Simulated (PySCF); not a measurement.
# C4H7NOSi (SMILES N#C[C@H]([SiH3])CC=O): what the fields show

Input file:

```
{"job": {"kind": "nmr", "xc": "PBE0", "basis": "pcSseg-1"}, "charge": 0, "multiplicity": 1}
N     -0.443557     2.861467     1.164232
C     -0.231426     1.762197     0.924305
C      0.029178     0.394675     0.594191
Si     1.737219     0.278242    -0.297896
C     -1.124341    -0.168395    -0.240626
C     -1.069497    -1.662286    -0.343980
O     -0.230965    -2.360620     0.150359
H      0.088183    -0.169583     1.530936
H      1.640513     1.115343    -1.496763
H      1.995896    -1.108451    -0.657777
H      2.731829     0.810313     0.629487
H     -1.123383     0.248213    -1.252214
H     -2.093810     0.092195     0.200909
H     -1.906517    -2.093782    -0.927328
```

Run with:

```sh
OMP_NUM_THREADS=1 python probes_run.py task.json out
```

Geometry: GFN2-xTB.

Method: PBE0/pcSseg-1, SCF density, gas phase, non-relativistic (PySCF).

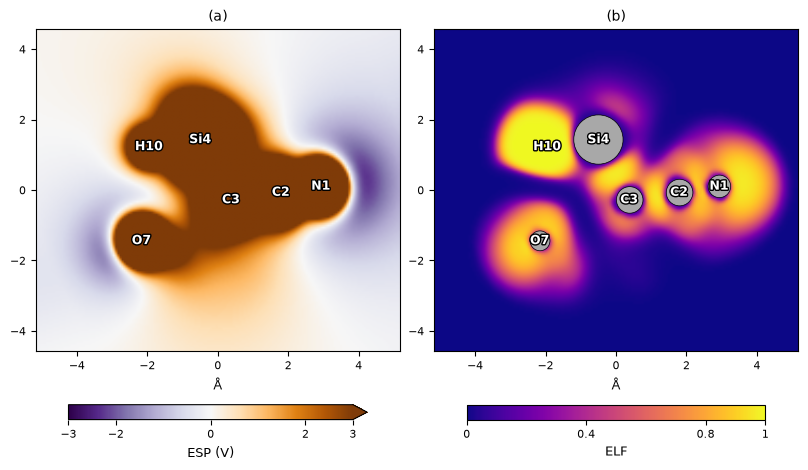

Figure 1. (a) electrostatic potential; (b) electron localisation function on the plane of atoms C2, C3 and Si4. Grey discs cover the atomic cores in the ELF map.

Describe what can be read from this map.

The section cuts through N, C, Si, O and H sites.
C–N (1.14 Å): the ELF peaks at about 0.85 between the atoms (a multiple bond).
C–C (1.43 Å): the ELF peaks at about 0.95 between the atoms: localised, covalent bonding.
C–Si (1.93 Å): the ELF peaks at about 0.95 between the atoms, as expected for a covalent bond.
Si–H (1.46 Å): the ELF climbs to about 1 towards the hydrogen, as it does in any bond to H.
The ELF also peaks beside O7 and N1, away from the bonds: lone-pair regions.
In this plane, outside the dense part of the molecule, the potential is most negative (−2.3 V) near N1.

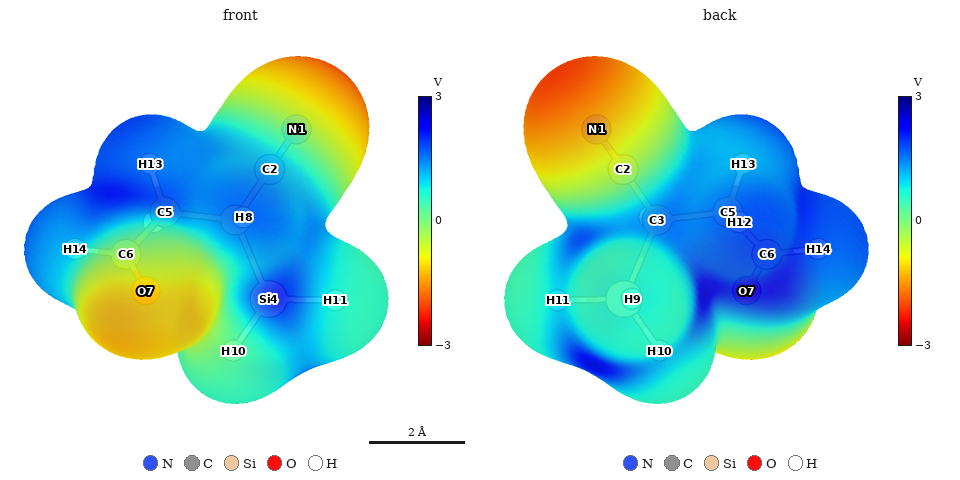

Figure 2. The molecular electrostatic potential painted on the density surface at 0.004 e/bohr³, seen from the front and from behind; red is negative and blue positive.

Describe the electrostatic potential map.

The most negative region (about −2.1 V) lies over N1, the most positive (about +2.4 V) over Si4. N1 is a likely acceptor of a hydrogen bond.

How polar is the molecule by this calculation?

Its dipole moment is 3.12 D.

The PBE0/pcSseg-1 NMR shielding run behind this (14 atoms in its input) took 66 s (wall time) on one thread of Intel Xeon at 2.5 GHz, with a peak memory of 0.74 GiB. The host was shared with other jobs.
